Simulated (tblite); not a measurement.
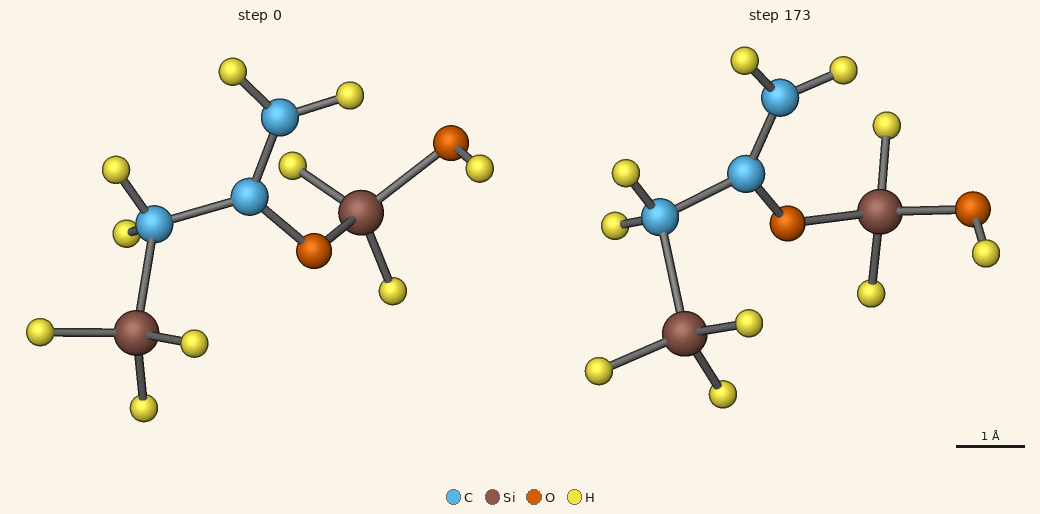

The structure of C₃H₁₀O₂Si₂ before (left) and after (right) a relaxation, at one scale.

Style: ball-and-stick. Shown from a free direction.

Method: GFN2-xTB geometry optimisation, gas phase in tblite 0.8.0. 

What changed between the two?

The energy falls by 18.2 kcal/mol in 173 geometry steps. An H atom moves most after the best rigid fit: 1.34 Å. By element the largest moves are H 1.34 Å, O 1.13 Å, C 0.54 Å, Si 0.42 Å. Among the contacts that change: O–Si 1.755 → 1.628 Å, O–Si 1.717 → 1.625 Å, C–Si 1.865 → 1.909 Å, C–O 1.395 → 1.358 Å. Bond angles that change, for instance: C–O–Si 118.6° → 134.6°, Si–O–H 106.5° → 122.4°, O–Si–H 109.2° → 97.8°. Among other motions, groups turn about C–O by about 65°, O–Si by about 20°. Cost: 1.3 s on 1 thread of Arm Neoverse V1, with other jobs on the host.
